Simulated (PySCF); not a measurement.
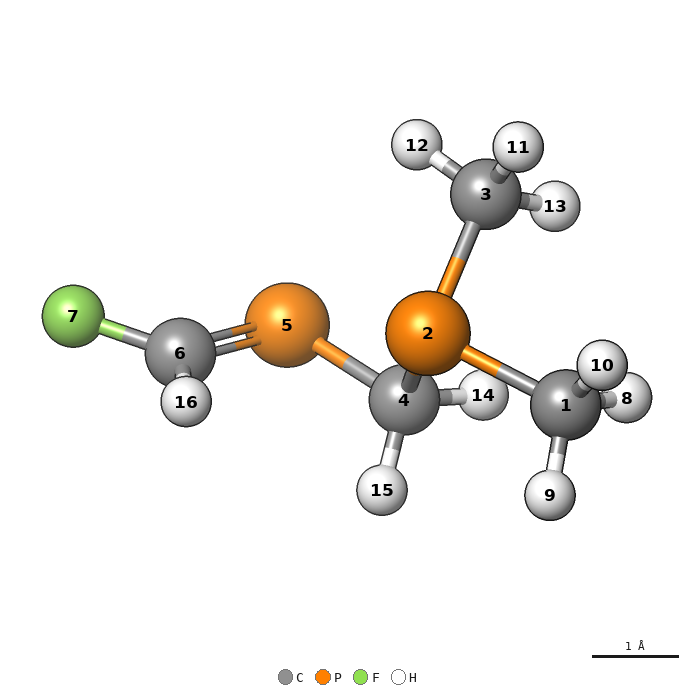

The atoms are numbered. The computed structure is the end point of a GFN2-xTB optimisation. No frequency run is at hand to confirm it as a minimum.

List the bonds and their lengths.

```tsv
bond	length (Å)	order
C1–P2	1.850	single
C1–H8	1.089	single
C1–H9	1.088	single
C1–H10	1.088	single
P2–C3	1.847	single
P2–C4	1.868	single
C3–H11	1.089	single
C3–H12	1.089	single
C3–H13	1.089	single
C4–P5	1.860	single
C4–H14	1.094	single
C4–H15	1.093	single
P5–C6	1.671	double
C6–F7	1.342	single
C6–H16	1.084	single
```

Timing: the TDDFT CAM-B3LYP/def2-SVPD run behind this (16 atoms in its input) took 63 s of wall time on one thread of Arm Neoverse V1, with a peak memory of 1 GiB. The host was shared with other jobs, which can slow a run.
